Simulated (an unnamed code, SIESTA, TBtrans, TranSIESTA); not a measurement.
# Green-function transport: Re chain with one bond drawn out by 2.0 Å

A study of how the conductance of Re chain with one bond drawn out by 2.0 Å changes with the level of theory. The current runs along the third cell vector; the first and last atoms are layers of the leads.

Calculated with SIESTA 5.4.2, TranSIESTA 5.4.2, TBtrans 5.4.2 and the unnamed code; PBE, numerical atomic orbitals (DZP), PseudoDojo norm-conserving files converted to PSML; other levels are named step by step, in the first sound run; inputs show where later runs differ.

## Step 1: Set-up

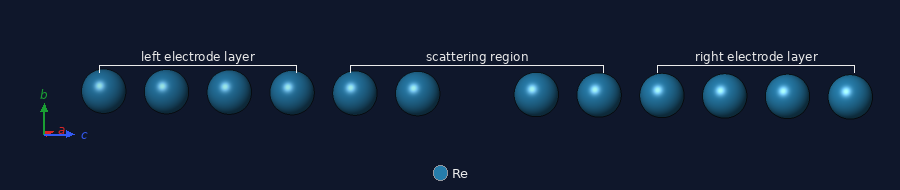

The cell as given, from the side, with the c axis across the page (rhenium blue).

The cell holds 12 atoms: 12 Re. Its edges and angles: a = 9.000 Å, b = 9.000 Å, c = 29.000 Å, α = 90.0°, β = 90.0°, γ = 90.0°. Regions: left electrode layer, 4 atoms (4 Re); scattering region, 4 atoms (4 Re); right electrode layer, 4 atoms (4 Re). Vacuum lies along a and b. The structure's axis is c.

Coordinates:

```cif
data_structure
_symmetry_space_group_name_H-M 'P 1'
_symmetry_Int_Tables_number 1
_cell_length_a 9.0000
_cell_length_b 9.0000
_cell_length_c 29.0000
_cell_angle_alpha 90.000
_cell_angle_beta 90.000
_cell_angle_gamma 90.000
_cell_volume 2349.00
loop_
_atom_site_label
_atom_site_type_symbol
_atom_site_fract_x
_atom_site_fract_y
_atom_site_fract_z
_atom_site_occupancy
Re1 Re 0.50000 0.50000 0.03879 1
Re2 Re 0.50000 0.50000 0.11638 1
Re3 Re 0.50000 0.50000 0.19397 1
Re4 Re 0.50000 0.50000 0.27155 1
Re5 Re 0.50000 0.50000 0.34914 1
Re6 Re 0.50000 0.50000 0.42672 1
Re7 Re 0.50000 0.50000 0.57328 1
Re8 Re 0.50000 0.50000 0.65086 1
Re9 Re 0.50000 0.50000 0.72845 1
Re10 Re 0.50000 0.50000 0.80603 1
Re11 Re 0.50000 0.50000 0.88362 1
Re12 Re 0.50000 0.50000 0.96121 1
```

## Step 2: One principal layer of the lead

The half-infinite leads enter through self-energies, which come from the Hamiltonian of one bulk principal layer. This run also gives the lead's Fermi level, to which the junction is matched.

The input, ELEC.fdf:

```
SystemLabel ELEC
NumberOfAtoms 4
NumberOfSpecies 1
%block ChemicalSpeciesLabel
  1 75 Re
%endblock ChemicalSpeciesLabel
LatticeConstant 1.0 Ang
%block LatticeVectors
  9.000000 0.000000 0.000000
  0.000000 9.000000 0.000000
  0.000000 0.000000 9.000000
%endblock LatticeVectors
AtomicCoordinatesFormat Ang
%block AtomicCoordinatesAndAtomicSpecies
  4.500000 4.500000 1.125000 1
  4.500000 4.500000 3.375000 1
  4.500000 4.500000 5.625000 1
  4.500000 4.500000 7.875000 1
%endblock AtomicCoordinatesAndAtomicSpecies
XC.Functional GGA
XC.Authors PBE
PAO.BasisSize DZP
PAO.EnergyShift 0.01 Ry
PAO.SplitNorm 0.15
Mesh.Cutoff 300 Ry
ElectronicTemperature 300 K
Spin non-polarized
MaxSCFIterations 200
SCF.MustConverge true
SCF.DM.Tolerance 0.0001
SCF.H.Tolerance 0.001 eV
SCF.Mixer.Method Pulay
SCF.Mixer.Weight 0.1
SCF.Mixer.History 10
WriteMullikenPop 1
%block kgrid.MonkhorstPack
  1 0 0 0.0
  0 1 0 0.0
  0 0 34 0.0
%endblock kgrid.MonkhorstPack
Diag.ParallelOverK true
TS.HS.Save true
TS.DE.Save true
```

The run is started by

```sh
> OMP_NUM_THREADS=1 mpirun -n 2 siesta ELEC.fdf > dzp.lead.out
```

Log:

```text
[set-up: chosen lines alone; mixer, timer, moment and ruler lines and repeats of a warning are left out throughout]
                           *  WELCOME TO SIESTA  *
reinit: Reading from file ELEC.fdf
reinit: System Label: ELEC
Semicore shell(s) with  8 electrons included in the valence for Re
%block PAO.Basis                 # Define Basis set
# WARNING: This information might be incomplete!
Re                    5                    # Species label, number of l-shells
 n=5   0   1                         # n, l, Nzeta
   2.694
   1.000
 n=6   0   2                         # n, l, Nzeta
   6.393      4.691
   1.000      1.000
 n=5   1   1                         # n, l, Nzeta
   3.189
   1.000
 n=6   1   1                         # n, l, Nzeta
   6.393
   1.000
 n=5   2   2                         # n, l, Nzeta
   5.328      3.659
   1.000      1.000
%endblock PAO.Basis
siesta: System type = chain
initatomlists: Number of atoms, orbitals, and projectors:      4    76   128
redata: Spin configuration                          = none
redata: Mesh Cutoff                                 =   300.0000 Ry
redata: Max. number of SCF Iter                     =      200
Total number of electrons:    60.000000
siesta: k-grid: Number of k-points = 18
Attempting to read DM from file... Failed...
InitMesh: MESH = 96 x 96 x 96 = 884736
InitMesh: Mesh cutoff (required, used) =   300.000   314.456 Ry
[...]
iscf     Eharris(eV)        E_KS(eV)     FreeEng(eV)     dDmax    Ef(eV) dHmax(eV)
   scf:    1    -9400.206094    -9412.920390    -9412.936719  0.993569 -1.690473  9.717961
   scf:    2    -9416.734410    -9414.898302    -9414.914727  0.148121 -2.160000  7.557606
   scf:    3    -9419.237173    -9417.865371    -9417.880647  0.448640 -3.801483  0.291082
   scf:    4    -9417.884532    -9417.875277    -9417.891816  0.007029 -3.793775  0.158544
   scf:    5    -9417.876567    -9417.877137    -9417.896188  0.011568 -3.773559  0.067594
   scf:    6    -9417.874592    -9417.875946    -9417.895070  0.003015 -3.760571  0.126838
   scf:    7    -9417.879953    -9417.878869    -9417.896738  0.010319 -3.788438  0.054426
   scf:    8    -9417.878855    -9417.878863    -9417.896781  0.000230 -3.788327  0.051502
   scf:    9    -9417.878626    -9417.878772    -9417.897026  0.001753 -3.783908  0.018082
   scf:   10    -9417.878596    -9417.878688    -9417.897058  0.000702 -3.782051  0.004481
mix: Pulay -- inversion failed, > SVD [rank/size] 5 / 9
   scf:   11    -9417.878642    -9417.878665    -9417.897060  0.000149 -3.781685  0.001725
   scf:   12    -9417.878651    -9417.878658    -9417.897060  0.000045 -3.781628  0.000989
SCF Convergence by DM+H criterion
max |DM_out - DM_in|         :     0.0000445050
max |H_out - H_in|      (eV) :     0.0009888022
SCF cycle converged after 12 iterations
[...]
siesta: E_KS(eV) =            -9417.8787
[...]
Max    0.000006    constrained
[...]
siesta: Final energy (eV):
siesta:  Band Struct. =   -1921.453906
siesta:       Kinetic =    2619.144817
siesta:       Hartree =    6890.214893
siesta:         Edftu =       0.000000
siesta:       Eso     =       0.000000
siesta:    Ext. field =       0.000000
siesta:         Exch. =   -1752.620095
siesta:         Corr. =    -121.146913
siesta:     Bulk bias =       0.000000
siesta:   Exch.-corr. =   -1873.767009
siesta:  Ion-electron =  -16952.765052
siesta:       Ion-ion =    -100.706306
siesta:       Ekinion =       0.000000
siesta: D3 dispersion =       0.000000
siesta:         Total =   -9417.878658
siesta:         Fermi =      -3.781628
[...]
WARNING: BASIS_ENTHALPY and BASIS_HARRIS_ENTHALPY files are deprecated. They will be removed in future releases.
[...]
Mulliken Atomic Populations:
Atom #   charge [q] valence [e]  Species
     1     0.000003   14.999997  Re
     2    -0.000001   15.000001  Re
     3     0.000001   14.999999  Re
     4    -0.000003   15.000003  Re
--------------------
 Total    -0.000000
[...]
Job completed
Job completed
```

The job ended after 6.2 s (2 MPI ranks of Arm Neoverse V2, shared host; peak memory 0.44 GiB).

This step gave:

| Quantity | Value |
| --- | --- |
| free energy | -9417.8971 eV |
| Fermi energy | -3.782 eV |
| orbitals | 76 |
| largest coupling past the next principal layer | 0 eV |

SIESTA lists orbital radii in bohr. The longest on the lead's atoms, 6.39 bohr, is 3.38 Å, so two such orbitals overlap up to 6.77 Å; the nearest atoms of layers two apart are 11.25 Å apart. The projectors of the pseudopotentials let the Hamiltonian reach a little farther than the overlap.

A principal layer may touch only the next one. The stored Hamiltonian has no element past the next layer.

## Step 3: The junction at zero bias, case PBE, DZP

This step: PBE, numerical atomic orbitals (DZP), PseudoDojo norm-conserving files converted to PSML; open system by non-equilibrium Green functions (TranSIESTA 5.4.2).

The scattering region is made self-consistent with the leads attached; the density comes from a contour in the complex plane, and the charge is free to flow in or out.

The input, DEV.fdf:

```
SystemLabel DEV
NumberOfAtoms 12
NumberOfSpecies 1
%block ChemicalSpeciesLabel
  1 75 Re
%endblock ChemicalSpeciesLabel
LatticeConstant 1.0 Ang
%block LatticeVectors
  9.000000 0.000000 0.000000
  0.000000 9.000000 0.000000
  0.000000 0.000000 29.000000
%endblock LatticeVectors
AtomicCoordinatesFormat Ang
%block AtomicCoordinatesAndAtomicSpecies
  4.500000 4.500000 1.125000 1
  4.500000 4.500000 3.375000 1
  4.500000 4.500000 5.625000 1
  4.500000 4.500000 7.875000 1
  4.500000 4.500000 10.125000 1
  4.500000 4.500000 12.375000 1
  4.500000 4.500000 16.625000 1
  4.500000 4.500000 18.875000 1
  4.500000 4.500000 21.125000 1
  4.500000 4.500000 23.375000 1
  4.500000 4.500000 25.625000 1
  4.500000 4.500000 27.875000 1
%endblock AtomicCoordinatesAndAtomicSpecies
XC.Functional GGA
XC.Authors PBE
PAO.BasisSize DZP
PAO.EnergyShift 0.01 Ry
PAO.SplitNorm 0.15
Mesh.Cutoff 300 Ry
ElectronicTemperature 300 K
Spin non-polarized
MaxSCFIterations 200
SCF.MustConverge true
SCF.DM.Tolerance 0.002
SCF.H.Tolerance 0.03 eV
TS.SCF.DM.Tolerance 0.0001
TS.SCF.H.Tolerance 2.205e-04 Ry
SCF.Mixer.Method Pulay
SCF.Mixer.Weight 0.1
SCF.Mixer.History 10
WriteMullikenPop 1
%block kgrid.MonkhorstPack
  1 0 0 0.0
  0 1 0 0.0
  0 0 6 0.0
%endblock kgrid.MonkhorstPack
%block TS.Elecs
  Left
  Right
%endblock TS.Elecs
%block TS.Elec.Left
  HS ELEC.TSHS
  DM-init bulk
  chemical-potential Left
  semi-inf-direction -A3
  electrode-position 1
  bulk true
  Eta 0.0001 eV
  Out-of-core true
  tbt.Out-of-core false
%endblock TS.Elec.Left
%block TS.Elec.Right
  HS ELEC.TSHS
  DM-init bulk
  chemical-potential Right
  semi-inf-direction +A3
  electrode-position end -1
  bulk true
  Eta 0.0001 eV
  Out-of-core true
  tbt.Out-of-core false
%endblock TS.Elec.Right
%block TS.ChemPots
  Left
  Right
%endblock TS.ChemPots
%block TS.ChemPot.Left
  mu V/2
  contour.eq
    begin
      C-Left
      T-Left
    end
%endblock TS.ChemPot.Left
%block TS.Contour.C-Left
  part circle
  from -110.0 eV + V/2 to -10 kT + V/2
  points 40
  method g-legendre
%endblock TS.Contour.C-Left
%block TS.Contour.T-Left
  part tail
  from prev to inf
  points 10
  method g-fermi
%endblock TS.Contour.T-Left
%block TS.ChemPot.Right
  mu -V/2
  contour.eq
    begin
      C-Right
      T-Right
    end
%endblock TS.ChemPot.Right
%block TS.Contour.C-Right
  part circle
  from -110.0 eV - V/2 to -10 kT - V/2
  points 40
  method g-legendre
%endblock TS.Contour.C-Right
%block TS.Contour.T-Right
  part tail
  from prev to inf
  points 10
  method g-fermi
%endblock TS.Contour.T-Right
TS.Elecs.Neglect.Principal true
TS.Contours.Eq.Pole 2.5 eV
%block TS.Contours.nEq
  neq
%endblock TS.Contours.nEq
%block TS.Contour.nEq.neq
  part line
  from -|V|/2 - 5 kT to |V|/2 + 5 kT
  delta 0.02 eV
  method mid-rule
%endblock TS.Contour.nEq.neq
SaveElectrostaticPotential true
DM.UseSaveDM true
SolutionMethod transiesta
TS.Voltage 0 eV
TS.SCF.dQ.Converge false
TS.Contours.nEq.Eta 0.005 eV
```

The run is started by

```sh
> OMP_NUM_THREADS=1 mpirun -n 2 siesta DEV.fdf > dzp.scf0.out
```

Log:

```text
[set-up: chosen lines alone; mixer, timer, moment and ruler lines and repeats of a warning are left out throughout]
                           *  WELCOME TO SIESTA  *
reinit: Reading from file DEV.fdf
reinit: System Label: DEV
Semicore shell(s) with  8 electrons included in the valence for Re
# WARNING: This information might be incomplete!
siesta: System type = chain
initatomlists: Number of atoms, orbitals, and projectors:     12   228   384
redata: Spin configuration                          = none
redata: Mesh Cutoff                                 =   300.0000 Ry
redata: Max. number of SCF Iter                     =      200
Total number of electrons:   180.000000
siesta: k-grid: Number of k-points = 4
ts: Voltage                                         =    0.0000 Volts
ts: Electronic temperature                          =  300.000000 K
ts: Solution method                                 =    BTD
ts:           >> Electrodes <<
ts: >> Left
ts:   Semi-infinite direction for electrode         = negative wrt. E3
ts:   Chemical shift                                =    0.000000 eV
ts:   Electronic temperature                        =  300.000000 K
ts:   Bulk H, S in electrode region                 =    T
ts: >> Right
ts:   Semi-infinite direction for electrode         = positive wrt. E3
ts:   Chemical shift                                =    0.000000 eV
ts:   Electronic temperature                        =  300.000000 K
ts:   Bulk H, S in electrode region                 =    T
ts:            >> Residual contour <<
ts:    Number of poles                              =   16
ts:          >> Equilibrium contour <<
 Left principal cell is perfect!
 Right principal cell is perfect!
Attempting to read DM, EDM from TSDE file... Failed...
Attempting to read DM from file... Failed...
transiesta: Initialization run using siesta
InitMesh: MESH = 96 x 96 x 320 = 2949120
InitMesh: Mesh cutoff (required, used) =   300.000   314.456 Ry
[...]
iscf     Eharris(eV)        E_KS(eV)     FreeEng(eV)     dDmax    Ef(eV) dHmax(eV)
   scf:    1   -28180.268698   -28228.030899   -28228.119161  1.223849 -1.719238 23.880184
   scf:    2   -27836.619862   -28121.870051   -28121.976352  1.339365 -2.556263 55.776949
   scf:    3   -28029.413876   -28209.675481   -28209.782272  1.337041 -2.138959 38.145530
   scf:    4   -28198.406468   -28205.156678   -28205.249406  0.176589 -2.283711 42.125582
   scf:    5   -28253.947696   -28249.681215   -28249.777692  0.417409 -3.584874  4.963449
   scf:    6   -28248.940284   -28250.056161   -28250.191673  0.092743 -3.872107  3.744577
   scf:    7   -28250.874721   -28250.578326   -28250.713058  0.051420 -3.893606  1.518253
   scf:    8   -28250.549125   -28250.673437   -28250.814554  0.048046 -3.957204  0.921643
   scf:    9   -28250.659857   -28250.684057   -28250.831547  0.021131 -3.987375  0.548516
   scf:   10   -28250.715806   -28250.716295   -28250.860668  0.017899 -3.932857  0.209646
   scf:   11   -28250.127151   -28250.530058   -28250.676391  0.040870 -3.941412  2.348521
   scf:   12   -28250.686689   -28250.713073   -28250.859192  0.050048 -3.938389  0.164268
   scf:   13   -28250.715507   -28250.715359   -28250.860702  0.003310 -3.933391  0.306422
   scf:   14   -28250.720918   -28250.720349   -28250.865038  0.008894 -3.927569  0.018590
   scf:   15   -28250.720804   -28250.720582   -28250.865115  0.000782 -3.927434  0.014144
SCF Convergence by DM+H criterion
max |DM_out - DM_in|         :     0.0007823887
max |H_out - H_in|      (eV) :     0.0141437802
SCF cycle converged after 15 iterations
[...]
*  WELCOME TO TRANSIESTA  *
[...]
transiesta: Initializing bulk DM in electrodes.
[...]
transiesta: Charge distribution, target =    180.00000
Total charge                  [Q]  :    179.93612
Device                        [D]  :     58.58661
Left                          [E1] :    58.66413
Left                 / device [C1] :     1.34269
Right                         [E2] :    58.66413
Right                / device [C2] :     1.34269
Other                         [O]  :      1.33587
Excess charge                [dQ]  : -6.38787E-02
ts-q:         D        E1        C1        E2        C2         dQ
ts-q:    58.645    58.664     1.284    58.664     1.283 -0.124E+00
[...]
iscf     Eharris(eV)        E_KS(eV)     FreeEng(eV)     dDmax    Ef(eV) dHmax(eV)
ts-scf:    1   -34297.891523   -34300.140690   -34300.140690  0.067966 -3.927434  0.903829
ts-q:    58.799    58.664     1.311    58.664     1.312  0.866E-01
ts-scf:    2   -34308.824155   -34304.713882   -34304.713882  0.062888 -3.927434  1.535684
ts-q:    58.890    58.664     1.310    58.664     1.310  0.175E+00
ts-scf:    3   -34302.823422   -34304.067854   -34304.067854  0.090347 -3.927434  2.298964
ts-q:    58.723    58.664     1.304    58.664     1.304 -0.460E-02
ts-scf:    4   -34302.528594   -34303.371718   -34303.371718  0.037208 -3.927434  0.274659
ts-q:    58.715    58.664     1.309    58.664     1.310 -0.180E-02
ts-scf:    5   -34304.992537   -34304.183087   -34304.183087  0.004994 -3.927434  0.138933
ts-q:    58.714    58.664     1.310    58.664     1.310 -0.221E-02
ts-scf:    6   -34304.325372   -34304.254694   -34304.254694  0.003562 -3.927434  0.131057
ts-q:    58.705    58.664     1.314    58.664     1.314 -0.271E-02
ts-scf:    7   -34305.569573   -34304.912740   -34304.912740  0.009307 -3.927434  0.064338
ts-q:    58.704    58.664     1.314    58.664     1.314 -0.459E-02
ts-scf:    8   -34304.773510   -34304.843398   -34304.843398  0.001771 -3.927434  0.049957
ts-q:    58.698    58.664     1.310    58.664     1.310 -0.178E-01
ts-scf:    9   -34303.676878   -34304.261764   -34304.261764  0.003884 -3.927434  0.057373
ts-q:    58.703    58.664     1.313    58.664     1.313 -0.730E-02
ts-scf:   10   -34305.044873   -34304.652399   -34304.652399  0.001925 -3.927434  0.021613
ts-q:    58.703    58.664     1.312    58.664     1.312 -0.996E-02
ts-scf:   11   -34304.337116   -34304.495055   -34304.495055  0.000871 -3.927434  0.005911
ts-q:    58.702    58.664     1.312    58.664     1.312 -0.962E-02
ts-scf:   12   -34304.556668   -34304.525827   -34304.525827  0.000141 -3.927434  0.003324
ts-q:    58.703    58.664     1.312    58.664     1.312 -0.933E-02
ts-scf:   13   -34304.530084   -34304.527926   -34304.527926  0.000062 -3.927434  0.000789
SCF Convergence by DM+H criterion
max |DM_out - DM_in|         :     0.0000619260
max |H_out - H_in|      (eV) :     0.0007893158
     Q(TS) - Q(dev)          :    -0.0093327614
SCF cycle converged after 13 iterations
[...]
siesta: E_KS(eV) =           -28252.2948
[...]
Max    3.921591    constrained
[...]
Max    3.921591    constrained
[...]
transiesta: Charge distribution, target =    180.00000
Total charge                  [Q]  :    179.99067
Device                        [D]  :     58.70273
Left                          [E1] :    58.66413
Left                 / device [C1] :     1.31189
Right                         [E2] :    58.66413
Right                / device [C2] :     1.31191
Other                         [O]  :      1.33587
Excess charge                [dQ]  : -9.33276E-03
[...]
siesta: Final energy (eV):
siesta:  Band Struct. =   -5785.165310
siesta:       Kinetic =    7843.692893
siesta:       Hartree =   20502.007424
siesta:         Edftu =       0.000000
siesta:       Eso     =       0.000000
siesta:    Ext. field =       0.000000
siesta:         Exch. =   -5253.138946
siesta:         Corr. =    -362.380893
siesta:     Bulk bias =       0.000000
siesta:   Exch.-corr. =   -5615.519840
siesta:  Ion-electron =  -50535.678099
siesta:       Ion-ion =    -446.797133
siesta:       Ekinion =       0.000000
siesta: D3 dispersion =       0.000000
siesta:         Total =  -28252.294755
ts:         E-dN  =       0.000000
ts:     Band Stru =   -1945.669823
ts:       Kinetic =    2619.080021
ts:      Ion-elec =  -51363.298399
ts:         Total =  -34304.527926
siesta:         Fermi =      -3.927434
siesta: Atomic forces (eV/Ang):
siesta:      1    0.000000    0.000000    0.011366
siesta:      2    0.000000    0.000000    0.020365
siesta:      3    0.000000   -0.000000    0.485410
siesta:      4   -0.000000    0.000000   -0.489497
siesta:      5    0.000000    0.000000    3.921510
siesta:      6    0.000000    0.000000   -3.688930
siesta:      7   -0.000000   -0.000000    3.688901
siesta:      8   -0.000000    0.000000   -3.921591
siesta:      9    0.000000   -0.000000    0.489470
siesta:     10    0.000000    0.000000   -0.485360
siesta:     11    0.000000    0.000000   -0.020330
siesta:     12   -0.000000    0.000000   -0.011315
siesta: ----------------------------------------
siesta:    Tot    0.000000    0.000000   -0.000001
[...]
WARNING: BASIS_ENTHALPY and BASIS_HARRIS_ENTHALPY files are deprecated. They will be removed in future releases.
[...]
Mulliken Atomic Populations:
Atom #   charge [q] valence [e]  Species
     1     0.000003   14.999997  Re
     2    -0.000001   15.000001  Re
     3    -0.002290   15.002290  Re
     4     0.014274   14.985726  Re
     5    -0.085878   15.085878  Re
     6     0.078564   14.921436  Re
     7     0.078588   14.921412  Re
     8    -0.085906   15.085906  Re
     9     0.014274   14.985726  Re
    10    -0.002293   15.002293  Re
    11     0.000001   14.999999  Re
    12    -0.000003   15.000003  Re
--------------------
 Total     0.009333
[...]
dhscf: Vacuum level (max, mean) =    0.038631   -0.060149 eV
[...]
Job completed
Job completed
```

It took 35 s on 2 MPI ranks; peak memory 0.72 GiB.

This step gave:

- orbitals: 228
- excess charge of the open region: -0.00933 e

The open region is not held to a fixed charge; it ends 0.0093 electron under neutrality, which is small. The largest force on an atom between the electrode layers and over 3 Å from them is 3.7 eV/Å, so this geometry lies far from its minimum at this level.

(Continued in part 2 of 4.)

[Logs are printed without paths, hosts, clocks, repeated set-up lines and the standing remarks that a program may print on its own settings, such as how far it seeks lower states.]

[Hosts, paths, dates, database ids (printed as entryN), source tags and the programs' standing remarks are cut or masked in the printed files.]

[The hand estimate by Mott's formula is printed only where it lies within 25 % of the full integral.]
